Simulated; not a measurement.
## Electronic structure of C₂H₈N₂Zn in real space

```xyz
13

C     1.4283   -0.7268    1.2566
C    -0.1415    0.2286   -0.2761
N     0.7992    0.4687    0.7787
N     1.4031    3.8173    2.0100
Zn    1.1482    2.1170    1.4418
H     0.6988   -1.4618    1.6642
H     2.1473   -0.5119    2.0642
H     1.9918   -1.2622    0.4601
H     0.3263   -0.2481   -1.1661
H    -0.6074    1.1645   -0.6253
H    -0.9704   -0.4458    0.0347
H     1.1158    4.0536    2.9559
H     2.3117    4.2442    1.8508
```

Geometry: PBE0-D4/def2-SVP.

Method: isolated molecule in a Gaussian basis; Kohn-Sham density functional theory, functional PBE0.

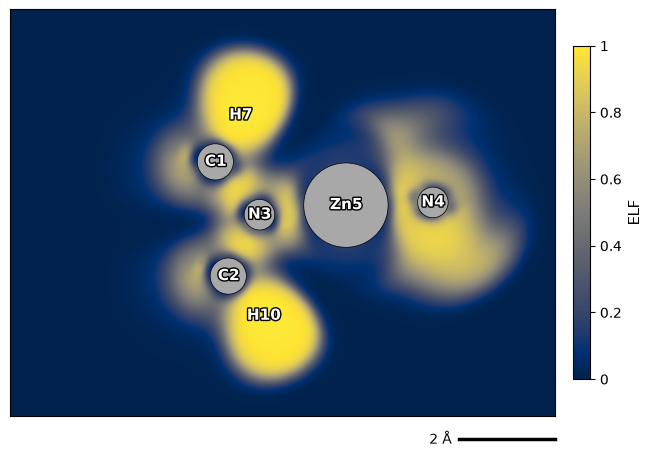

Figure 1. ELF on the plane of atoms N3, C1 and H7. Grey discs cover the atomic cores.

Question: What do the fields say about this system?

Answer: The section cuts through C, N, Zn and H sites. C–N (1.43 Å): the ELF peaks at about 0.95 between the atoms (localised, covalent bonding). Zn–N (1.81 Å): the ELF peaks at about 0.85 in the valence shell of N, 0.6 Å from its nucleus, and is about 0.30 at the midpoint. C–H (1.10 Å): the ELF climbs to about 1 towards the hydrogen, as it does in any bond to H: an ordinary covalent bond to hydrogen. The ELF also peaks beside N4, away from the bonds: lone-pair regions.

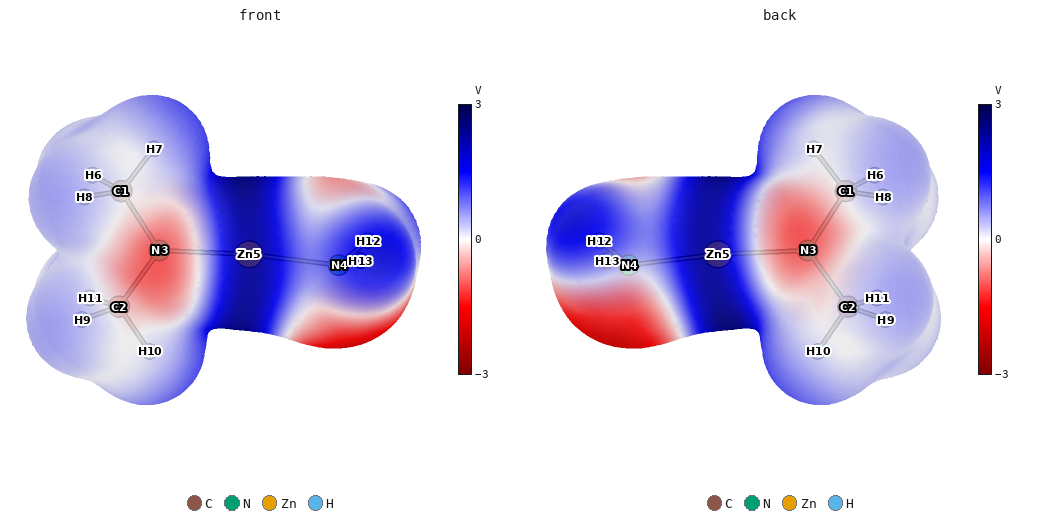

Figure 2. The molecular electrostatic potential painted on the density surface at 0.004 e/bohr³, seen from the front and from behind; the colour scale runs from red (negative) to blue (positive).

Question: Which sites attract a positive test charge, and which a negative one?

Answer: A positive charge is drawn to the negative regions and a negative charge to the positive ones. The most negative region (about −2.0 V) lies over N4, the most positive (about +2.6 V) over Zn5. N4 is a likely acceptor of a hydrogen bond.

Question: What dipole moment does the calculation give?

Answer: Its dipole moment is 0.89 D.

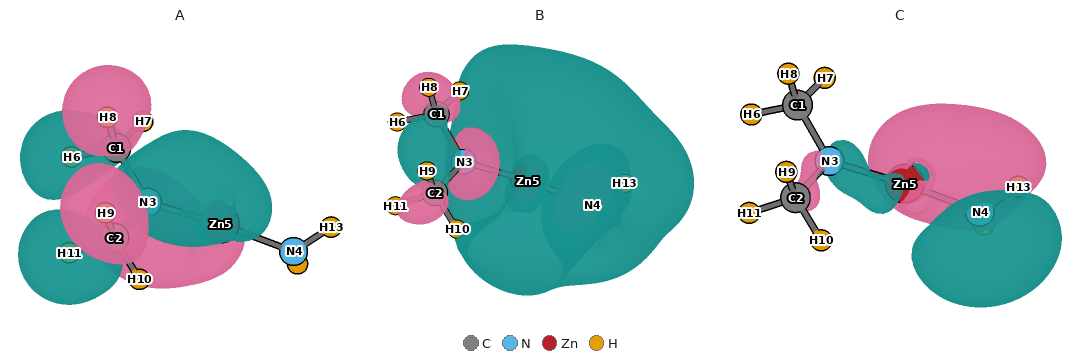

Figure 3. Three frontier orbitals at ±0.05 Å⁻³ᐟ² (teal and pink are the two phases), in no order.

Question: Order the three orbitals by energy and name them.

Answer: C is the HOMO−1 (−6.91 eV). Its weight (Hirshfeld) is mainly on N4 (about 75 %), Zn5 (about 15 %), H12 (about 5 %) and H13 (about 5 %); largely a lone pair of N4. A is the HOMO (−5.67 eV). By Hirshfeld shares it lies mainly on N3 (about 55 %), Zn5 (about 10 %), C2 (about 10 %) and C1 (about 10 %). B is the LUMO (−0.38 eV). By Hirshfeld shares it lies mainly on Zn5 (about 55 %), N4 (about 10 %), H12 (about 10 %) and H13 (about 10 %).

Question: What is the HOMO–LUMO gap?

Answer: 5.29 eV between the orbital energies.

Timing: the run behind this (13 atoms in its input) took 6.3 s of wall time on 2 threads of Arm Neoverse V2. The command was `dft run input.yaml --threads 2 --pin off --max-ram 6090MiB --events-out events.jsonl --progress --plain --runs-dir runs`. The host was shared, and the program was a development build.
